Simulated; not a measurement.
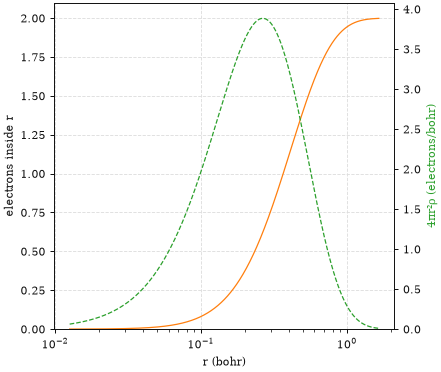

The Be²⁺ ion; electrons: 1s2. Method: non-relativistic Kohn-Sham, r2SCAN, spin-polarised, spherical densities, point nucleus; computed with the in-house radial solver.

The plot shows the number of electrons inside radius r (solid) and the radial density 4πr²ρ (dashed).

Q: Describe it and give its main numbers.

Answer: The count levels off at 2 electrons. Half of them lie within 0.366 bohr, 90 % within 0.747 bohr and 99 % within 1.20 bohr. The radial density has a single maximum, so no shell boundary shows.

Timing: the run behind this took 0.12 s of wall time on one thread of Arm Neoverse N1. The host was shared, so the time is rough.
